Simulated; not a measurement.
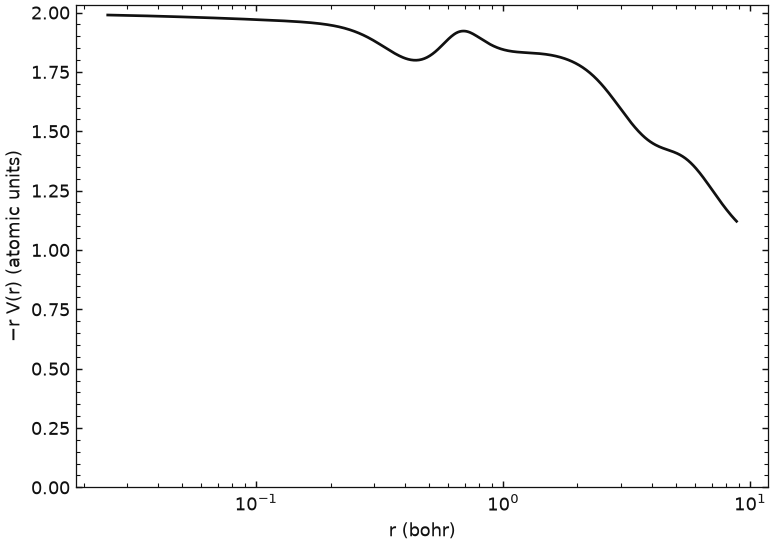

System: the helium ion He⁺, configuration 2p1 (high spin). Theory: non-relativistic Kohn-Sham, PBE, spin-polarised, spherical densities, point nucleus (computed with the in-house radial solver).

```
Z 2
configuration 2p1 1s0 3p0
relativity non-relativistic
functional pbe,pbe
spin polarised
nucleus point
```

Launched within a batch that task.json describes:
```bash
python run_ks.py task.json out
```

The plot shows the screened charge −r V(r) of the Kohn-Sham potential of spin up.

**Describe it and give its main numbers.**

Close to the nucleus it reaches 1.99, near the nuclear charge 2. It falls through 1.5, midway between the nuclear and the ionic charge, at r = 3.5 bohr, and stands at 1.12 at the end of the plot (r = 8.8 bohr); the net charge is +1. The exact potential would level off one unit above the net charge.

Timing: the run behind this needed 0.03 s of wall time on one thread of Arm Neoverse V2. The host was shared with other jobs.
